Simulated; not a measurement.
**Run report: C$_{2}$H$_{2}$ClSi, molecular dynamics (part 1 of 3)**

C$_{2}$H$_{2}$ClSi, multiplicity 2, computed with UKS PBE0-D4/def2-SVP.

It belongs to a series of runs on one base structure; here: dynamics from the highest image of the converged band. Figures and captions count atoms from 1; the log counts them from 0 in places.

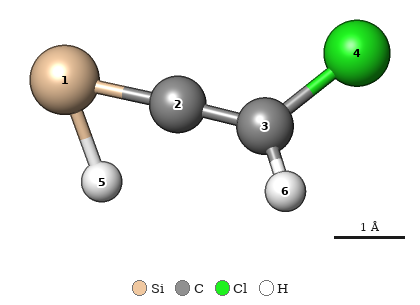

The structure as given in the input (ball-and-stick view, seen at a tilt; atoms are numbered from 1 in the order of the input).

### Summary

| quantity | value |
| --- | --- |
| outcome | finished |
| mean temperature over the second half | 314 K |
| trajectory | 200 steps, 100 fs |
| ensemble | nve |
| temperature in the input | 100.0 K |
| time step | 0.5 fs |
| potential energy (last step) | −22484.7914 eV |
| mean-field energy (last step) | −22484.6629 eV |
| ⟨S²⟩ (last step) | 0.788 |
| largest force (length of the vector) (last step) | 2.107 eV/Å |
| hardware | 2 threads of Arm Neoverse V2, 24 GiB of memory available, shared host |
| wall time | 6.4 min (CPU time 12 min) |
| peak memory | 0.19 GiB |

So short a trajectory is not equilibrated.

### The input
```yaml
crystal:
  periodic: [false, false, false]
  atoms:
    - { symbol: Si, position_ang: [-0.560346, 1.428184, -1.600681] }
    - { symbol: C, position_ang: [0.041731, 0.381438, -0.348478] }
    - { symbol: C, position_ang: [0.45101, -0.456557, 0.610633] }
    - { symbol: Cl, position_ang: [1.620077, -1.695005, 0.311849] }
    - { symbol: H, position_ang: [-1.619233, 0.792346, -0.609316] }
    - { symbol: H, position_ang: [0.06676, -0.450405, 1.635983] }
magnetization:
  spin_polarized: true
  initial_magnetization: 1
basis:
  gaussian: { orbitals: def2-SVP }
hamiltonian:
  xc: pbe0
  dispersion: d4
md:
  timestep: 0.5
  n_steps: 200
  ensemble: nve
  temperature: 100.0
  initial_velocities: maxwell_boltzmann
  seed: 9845
```

Run as:
```bash
dft run input.yaml --threads 2 --pin off --max-ram 3072MiB --backend cpu --events-out ev --progress --plain --runs-dir out
```

### Output
```
Engine: dft, aarch64-unknown-linux-gnu
Functional definition: PBE0
  parameter a = 0.25
  parameter kappa = 0.804
  parameter beta = 0.06672455060314922
  exchange = (1 - a)*pbe_x(kappa = kappa, mu = beta*pi^2/3) + a*exact_x
  correlation = pbe_c(beta = beta)
787 factors; integrals over basis functions are off by at most 3.6e-4 eV
mean field evaluation 1: about -22478.4214 eV, gradient 3.3e1 eV
mean field evaluation 2: about -22455.9648 eV, gradient 6.3e1 eV
mean field evaluation 4: about -22484.2800 eV, gradient 5.8e0 eV
mean field evaluation 8: about -22484.5178 eV, gradient 4.9e-1 eV
mean field evaluation 16: about -22484.5219 eV, gradient 2.4e-3 eV
mean field -22484.52193478 eV, -826.2909405469 hartree, gradient 1.8e-5 eV, S^2 0.769937; 0 other end points of the search recorded, 0 dependent functions left out
the calculation of the forces begins
reference -22484.52195738 eV, -826.2909413775 hartree; 23, 22 occupied and 51, 52 virtual orbitals, 787 factors
md step     0: t =     0.00 fs  T =   100.0 K  F+E_penalty+E_count = -22484.64944620 eV  E_kin = 0.051704 eV  conserved = -22484.59774220 eV  (40 SCF iters)
these checks for a lower state are left out or cut short: starts, cluster_reference, orbital_swaps, neighbouring_geometries, increment
787 factors; integrals over basis functions are off by at most 3.6e-4 eV
mean field evaluation 32: about -22484.5217 eV, gradient 2.3e-5 eV
mean field -22484.52166039 eV, -826.2909304633 hartree, gradient 2.3e-5 eV, S^2 0.770114; 0 other end points of the search recorded, 0 dependent functions left out
the calculation of the forces begins
reference -22484.52168302 eV, -826.2909312947 hartree; 23, 22 occupied and 51, 52 virtual orbitals, 787 factors
md step     1: t =     0.50 fs  T =    99.5 K  F+E_penalty+E_count = -22484.64919144 eV  E_kin = 0.051451 eV  conserved = -22484.59774069 eV  (35 SCF iters)
[... from here on the SCF iterations and repeated set-up lines of each step are left out, up to the last step ...]
md step     2: t =     1.00 fs  T =    98.2 K  F+E_penalty+E_count = -22484.64849783 eV  E_kin = 0.050762 eV  conserved = -22484.59773616 eV  (35 SCF iters)
md step     3: t =     1.50 fs  T =    96.1 K  F+E_penalty+E_count = -22484.64743980 eV  E_kin = 0.049711 eV  conserved = -22484.59772897 eV  (35 SCF iters)
md step     4: t =     2.00 fs  T =    93.6 K  F+E_penalty+E_count = -22484.64613432 eV  E_kin = 0.048414 eV  conserved = -22484.59771997 eV  (34 SCF iters)
md step     5: t =     2.50 fs  T =    90.9 K  F+E_penalty+E_count = -22484.64472751 eV  E_kin = 0.047017 eV  conserved = -22484.59771006 eV  (35 SCF iters)
md step     6: t =     3.00 fs  T =    88.3 K  F+E_penalty+E_count = -22484.64338015 eV  E_kin = 0.045680 eV  conserved = -22484.59770014 eV  (35 SCF iters)
md step     7: t =     3.50 fs  T =    86.2 K  F+E_penalty+E_count = -22484.64225325 eV  E_kin = 0.044562 eV  conserved = -22484.59769097 eV  (35 SCF iters)
md step     8: t =     4.00 fs  T =    84.7 K  F+E_penalty+E_count = -22484.64149545 eV  E_kin = 0.043812 eV  conserved = -22484.59768326 eV  (35 SCF iters)
md step     9: t =     4.50 fs  T =    84.2 K  F+E_penalty+E_count = -22484.64123271 eV  E_kin = 0.043555 eV  conserved = -22484.59767740 eV  (35 SCF iters)
md step    10: t =     5.00 fs  T =    84.9 K  F+E_penalty+E_count = -22484.64156142 eV  E_kin = 0.043888 eV  conserved = -22484.59767363 eV  (35 SCF iters)
md step    11: t =     5.50 fs  T =    86.8 K  F+E_penalty+E_count = -22484.64254461 eV  E_kin = 0.044873 eV  conserved = -22484.59767199 eV  (36 SCF iters)
md step    12: t =     6.00 fs  T =    90.0 K  F+E_penalty+E_count = -22484.64421138 eV  E_kin = 0.046539 eV  conserved = -22484.59767234 eV  (35 SCF iters)
md step    13: t =     6.50 fs  T =    94.5 K  F+E_penalty+E_count = -22484.64655931 eV  E_kin = 0.048885 eV  conserved = -22484.59767438 eV  (35 SCF iters)
md step    14: t =     7.00 fs  T =   100.3 K  F+E_penalty+E_count = -22484.64955996 eV  E_kin = 0.051882 eV  conserved = -22484.59767786 eV  (35 SCF iters)
md step    15: t =     7.50 fs  T =   107.3 K  F+E_penalty+E_count = -22484.65316565 eV  E_kin = 0.055484 eV  conserved = -22484.59768172 eV  (36 SCF iters)
md step    16: t =     8.00 fs  T =   115.3 K  F+E_penalty+E_count = -22484.65732077 eV  E_kin = 0.059635 eV  conserved = -22484.59768548 eV  (36 SCF iters)
md step    17: t =     8.50 fs  T =   124.3 K  F+E_penalty+E_count = -22484.66197236 eV  E_kin = 0.064284 eV  conserved = -22484.59768844 eV  (36 SCF iters)
md step    18: t =     9.00 fs  T =   134.2 K  F+E_penalty+E_count = -22484.66708210 eV  E_kin = 0.069392 eV  conserved = -22484.59768993 eV  (36 SCF iters)
md step    19: t =     9.50 fs  T =   145.0 K  F+E_penalty+E_count = -22484.67263715 eV  E_kin = 0.074948 eV  conserved = -22484.59768945 eV  (36 SCF iters)
md step    20: t =    10.00 fs  T =   156.6 K  F+E_penalty+E_count = -22484.67865780 eV  E_kin = 0.080971 eV  conserved = -22484.59768681 eV  (35 SCF iters)
md step    21: t =    10.50 fs  T =   169.3 K  F+E_penalty+E_count = -22484.68520042 eV  E_kin = 0.087518 eV  conserved = -22484.59768234 eV  (36 SCF iters)
md step    22: t =    11.00 fs  T =   183.1 K  F+E_penalty+E_count = -22484.69235336 eV  E_kin = 0.094677 eV  conserved = -22484.59767672 eV  (42 SCF iters)
md step    23: t =    11.50 fs  T =   198.4 K  F+E_penalty+E_count = -22484.70022618 eV  E_kin = 0.102555 eV  conserved = -22484.59767129 eV  (36 SCF iters)
md step    24: t =    12.00 fs  T =   215.2 K  F+E_penalty+E_count = -22484.70893097 eV  E_kin = 0.111264 eV  conserved = -22484.59766713 eV  (36 SCF iters)
md step    25: t =    12.50 fs  T =   233.8 K  F+E_penalty+E_count = -22484.71856106 eV  E_kin = 0.120895 eV  conserved = -22484.59766589 eV  (36 SCF iters)
md step    26: t =    13.00 fs  T =   254.3 K  F+E_penalty+E_count = -22484.72916691 eV  E_kin = 0.131498 eV  conserved = -22484.59766895 eV  (36 SCF iters)
md step    27: t =    13.50 fs  T =   276.7 K  F+E_penalty+E_count = -22484.74073560 eV  E_kin = 0.143058 eV  conserved = -22484.59767718 eV  (36 SCF iters)
md step    28: t =    14.00 fs  T =   300.7 K  F+E_penalty+E_count = -22484.75317747 eV  E_kin = 0.155487 eV  conserved = -22484.59769078 eV  (35 SCF iters)
md step    29: t =    14.50 fs  T =   326.1 K  F+E_penalty+E_count = -22484.76632278 eV  E_kin = 0.168613 eV  conserved = -22484.59770930 eV  (36 SCF iters)
md step    30: t =    15.00 fs  T =   352.4 K  F+E_penalty+E_count = -22484.77992935 eV  E_kin = 0.182198 eV  conserved = -22484.59773154 eV  (36 SCF iters)
md step    31: t =    15.50 fs  T =   379.0 K  F+E_penalty+E_count = -22484.79370066 eV  E_kin = 0.195945 eV  conserved = -22484.59775592 eV  (36 SCF iters)
md step    32: t =    16.00 fs  T =   405.2 K  F+E_penalty+E_count = -22484.80731087 eV  E_kin = 0.209530 eV  conserved = -22484.59778043 eV  (36 SCF iters)
md step    33: t =    16.50 fs  T =   430.6 K  F+E_penalty+E_count = -22484.82043332 eV  E_kin = 0.222630 eV  conserved = -22484.59780311 eV  (38 SCF iters, 3 dispersion substeps)
md step    34: t =    17.00 fs  T =   454.4 K  F+E_penalty+E_count = -22484.83276829 eV  E_kin = 0.234945 eV  conserved = -22484.59782294 eV  (36 SCF iters, 3 dispersion substeps)
md step    35: t =    17.50 fs  T =   476.2 K  F+E_penalty+E_count = -22484.84406389 eV  E_kin = 0.246225 eV  conserved = -22484.59783865 eV  (37 SCF iters, 3 dispersion substeps)
md step    36: t =    18.00 fs  T =   495.7 K  F+E_penalty+E_count = -22484.85413183 eV  E_kin = 0.256282 eV  conserved = -22484.59784975 eV  (37 SCF iters, 3 dispersion substeps)
md step    37: t =    18.50 fs  T =   512.5 K  F+E_penalty+E_count = -22484.86285405 eV  E_kin = 0.264998 eV  conserved = -22484.59785621 eV  (37 SCF iters, 3 dispersion substeps)
md step    38: t =    19.00 fs  T =   526.7 K  F+E_penalty+E_count = -22484.87018235 eV  E_kin = 0.272324 eV  conserved = -22484.59785838 eV  (37 SCF iters, 3 dispersion substeps)
md step    39: t =    19.50 fs  T =   538.2 K  F+E_penalty+E_count = -22484.87613221 eV  E_kin = 0.278275 eV  conserved = -22484.59785673 eV  (36 SCF iters, 3 dispersion substeps)
md step    40: t =    20.00 fs  T =   547.2 K  F+E_penalty+E_count = -22484.88077311 eV  E_kin = 0.282921 eV  conserved = -22484.59785207 eV  (36 SCF iters, 3 dispersion substeps)
md step    41: t =    20.50 fs  T =   553.9 K  F+E_penalty+E_count = -22484.88421589 eV  E_kin = 0.286371 eV  conserved = -22484.59784519 eV  (37 SCF iters, 3 dispersion substeps)
md step    42: t =    21.00 fs  T =   558.5 K  F+E_penalty+E_count = -22484.88659926 eV  E_kin = 0.288762 eV  conserved = -22484.59783695 eV  (34 SCF iters, 3 dispersion substeps)
md step    43: t =    21.50 fs  T =   561.4 K  F+E_penalty+E_count = -22484.88807547 eV  E_kin = 0.290247 eV  conserved = -22484.59782822 eV  (36 SCF iters, 3 dispersion substeps)
md step    44: t =    22.00 fs  T =   562.8 K  F+E_penalty+E_count = -22484.88879631 eV  E_kin = 0.290977 eV  conserved = -22484.59781979 eV  (35 SCF iters, 3 dispersion substeps)
md step    45: t =    22.50 fs  T =   563.0 K  F+E_penalty+E_count = -22484.88889979 eV  E_kin = 0.291087 eV  conserved = -22484.59781239 eV  (39 SCF iters, 3 dispersion substeps)
md step    46: t =    23.00 fs  T =   562.2 K  F+E_penalty+E_count = -22484.88849869 eV  E_kin = 0.290692 eV  conserved = -22484.59780658 eV  (58 SCF iters, 3 dispersion substeps)
md step    47: t =    23.50 fs  T =   560.6 K  F+E_penalty+E_count = -22484.88767182 eV  E_kin = 0.289869 eV  conserved = -22484.59780266 eV  (39 SCF iters, 3 dispersion substeps)
md step    48: t =    24.00 fs  T =   558.3 K  F+E_penalty+E_count = -22484.88645921 eV  E_kin = 0.288658 eV  conserved = -22484.59780071 eV  (38 SCF iters, 3 dispersion substeps)
md step    49: t =    24.50 fs  T =   555.2 K  F+E_penalty+E_count = -22484.88486184 eV  E_kin = 0.287061 eV  conserved = -22484.59780043 eV  (41 SCF iters, 3 dispersion substeps)
md step    50: t =    25.00 fs  T =   551.3 K  F+E_penalty+E_count = -22484.88284698 eV  E_kin = 0.285046 eV  conserved = -22484.59780109 eV  (39 SCF iters, 3 dispersion substeps)
md step    51: t =    25.50 fs  T =   546.5 K  F+E_penalty+E_count = -22484.88035961 eV  E_kin = 0.282558 eV  conserved = -22484.59780184 eV  (40 SCF iters, 3 dispersion substeps)
md step    52: t =    26.00 fs  T =   540.6 K  F+E_penalty+E_count = -22484.87733835 eV  E_kin = 0.279537 eV  conserved = -22484.59780142 eV  (39 SCF iters, 3 dispersion substeps)
md step    53: t =    26.50 fs  T =   533.7 K  F+E_penalty+E_count = -22484.87373569 eV  E_kin = 0.275937 eV  conserved = -22484.59779859 eV  (40 SCF iters, 3 dispersion substeps)
md step    54: t =    27.00 fs  T =   525.6 K  F+E_penalty+E_count = -22484.86953899 eV  E_kin = 0.271746 eV  conserved = -22484.59779252 eV  (41 SCF iters, 3 dispersion substeps)
md step    55: t =    27.50 fs  T =   516.4 K  F+E_penalty+E_count = -22484.86478784 eV  E_kin = 0.267006 eV  conserved = -22484.59778204 eV  (42 SCF iters, 3 dispersion substeps)
md step    56: t =    28.00 fs  T =   506.4 K  F+E_penalty+E_count = -22484.85958772 eV  E_kin = 0.261820 eV  conserved = -22484.59776729 eV  (42 SCF iters, 3 dispersion substeps)
md step    57: t =    28.50 fs  T =   495.8 K  F+E_penalty+E_count = -22484.85411230 eV  E_kin = 0.256363 eV  conserved = -22484.59774891 eV  (42 SCF iters, 3 dispersion substeps)
md step    58: t =    29.00 fs  T =   485.2 K  F+E_penalty+E_count = -22484.84859550 eV  E_kin = 0.250867 eV  conserved = -22484.59772822 eV  (43 SCF iters, 3 dispersion substeps)
md step    59: t =    29.50 fs  T =   475.0 K  F+E_penalty+E_count = -22484.84331174 eV  E_kin = 0.245605 eV  conserved = -22484.59770676 eV  (42 SCF iters, 3 dispersion substeps)
md step    60: t =    30.00 fs  T =   465.8 K  F+E_penalty+E_count = -22484.83854897 eV  E_kin = 0.240861 eV  conserved = -22484.59768766 eV  (44 SCF iters, 3 dispersion substeps)
md step    61: t =    30.50 fs  T =   458.2 K  F+E_penalty+E_count = -22484.83457291 eV  E_kin = 0.236900 eV  conserved = -22484.59767257 eV  (45 SCF iters, 3 dispersion substeps)
md step    62: t =    31.00 fs  T =   452.4 K  F+E_penalty+E_count = -22484.83159710 eV  E_kin = 0.233934 eV  conserved = -22484.59766302 eV  (47 SCF iters, 3 dispersion substeps)
md step    63: t =    31.50 fs  T =   448.9 K  F+E_penalty+E_count = -22484.82975856 eV  E_kin = 0.232099 eV  conserved = -22484.59765978 eV  (47 SCF iters, 3 dispersion substeps)
md step    64: t =    32.00 fs  T =   447.6 K  F+E_penalty+E_count = -22484.82910634 eV  E_kin = 0.231444 eV  conserved = -22484.59766258 eV  (47 SCF iters, 3 dispersion substeps)
md step    65: t =    32.50 fs  T =   448.6 K  F+E_penalty+E_count = -22484.82960419 eV  E_kin = 0.231934 eV  conserved = -22484.59767035 eV  (88 SCF iters, 3 dispersion substeps)
md step    66: t =    33.00 fs  T =   451.5 K  F+E_penalty+E_count = -22484.83114577 eV  E_kin = 0.233464 eV  conserved = -22484.59768158 eV  (75 SCF iters, 3 dispersion substeps)
md step    67: t =    33.50 fs  T =   456.2 K  F+E_penalty+E_count = -22484.83357833 eV  E_kin = 0.235884 eV  conserved = -22484.59769448 eV  (101 SCF iters, 3 dispersion substeps)
md step    68: t =    34.00 fs  T =   462.3 K  F+E_penalty+E_count = -22484.83672979 eV  E_kin = 0.239022 eV  conserved = -22484.59770786 eV  (77 SCF iters, 3 dispersion substeps)
md step    69: t =    34.50 fs  T =   469.4 K  F+E_penalty+E_count = -22484.84043126 eV  E_kin = 0.242712 eV  conserved = -22484.59771948 eV  (77 SCF iters, 3 dispersion substeps)
md step    70: t =    35.00 fs  T =   477.4 K  F+E_penalty+E_count = -22484.84453831 eV  E_kin = 0.246809 eV  conserved = -22484.59772904 eV  (90 SCF iters, 3 dispersion substeps)
md step    71: t =    35.50 fs  T =   485.8 K  F+E_penalty+E_count = -22484.84893928 eV  E_kin = 0.251203 eV  conserved = -22484.59773628 eV  (100 SCF iters, 3 dispersion substeps)
md step    72: t =    36.00 fs  T =   494.8 K  F+E_penalty+E_count = -22484.85355779 eV  E_kin = 0.255816 eV  conserved = -22484.59774150 eV  (60 SCF iters, 3 dispersion substeps)
md step    73: t =    36.50 fs  T =   504.0 K  F+E_penalty+E_count = -22484.85834749 eV  E_kin = 0.260602 eV  conserved = -22484.59774530 eV  (49 SCF iters, 3 dispersion substeps)
md step    74: t =    37.00 fs  T =   513.6 K  F+E_penalty+E_count = -22484.86328140 eV  E_kin = 0.265533 eV  conserved = -22484.59774833 eV  (61 SCF iters, 3 dispersion substeps)
md step    75: t =    37.50 fs  T =   523.3 K  F+E_penalty+E_count = -22484.86833896 eV  E_kin = 0.270587 eV  conserved = -22484.59775157 eV  (56 SCF iters, 3 dispersion substeps)
md step    76: t =    38.00 fs  T =   533.3 K  F+E_penalty+E_count = -22484.87349167 eV  E_kin = 0.275736 eV  conserved = -22484.59775568 eV  (60 SCF iters, 3 dispersion substeps)
md step    77: t =    38.50 fs  T =   543.3 K  F+E_penalty+E_count = -22484.87869136 eV  E_kin = 0.280930 eV  conserved = -22484.59776124 eV  (42 SCF iters, 3 dispersion substeps)
md step    78: t =    39.00 fs  T =   553.3 K  F+E_penalty+E_count = -22484.88386126 eV  E_kin = 0.286093 eV  conserved = -22484.59776867 eV  (56 SCF iters, 3 dispersion substeps)
md step    79: t =    39.50 fs  T =   563.0 K  F+E_penalty+E_count = -22484.88889126 eV  E_kin = 0.291113 eV  conserved = -22484.59777781 eV  (45 SCF iters, 3 dispersion substeps)
md step    80: t =    40.00 fs  T =   572.2 K  F+E_penalty+E_count = -22484.89363911 eV  E_kin = 0.295851 eV  conserved = -22484.59778798 eV  (42 SCF iters, 3 dispersion substeps)
md step    81: t =    40.50 fs  T =   580.5 K  F+E_penalty+E_count = -22484.89793841 eV  E_kin = 0.300139 eV  conserved = -22484.59779895 eV  (43 SCF iters, 3 dispersion substeps)
md step    82: t =    41.00 fs  T =   587.6 K  F+E_penalty+E_count = -22484.90161004 eV  E_kin = 0.303801 eV  conserved = -22484.59780949 eV  (49 SCF iters, 3 dispersion substeps)
md step    83: t =    41.50 fs  T =   593.1 K  F+E_penalty+E_count = -22484.90448048 eV  E_kin = 0.306662 eV  conserved = -22484.59781801 eV  (48 SCF iters, 3 dispersion substeps)
md step    84: t =    42.00 fs  T =   596.8 K  F+E_penalty+E_count = -22484.90640344 eV  E_kin = 0.308580 eV  conserved = -22484.59782328 eV  (50 SCF iters, 3 dispersion substeps)
md step    85: t =    42.50 fs  T =   598.5 K  F+E_penalty+E_count = -22484.90728062 eV  E_kin = 0.309457 eV  conserved = -22484.59782404 eV  (50 SCF iters, 3 dispersion substeps)
```
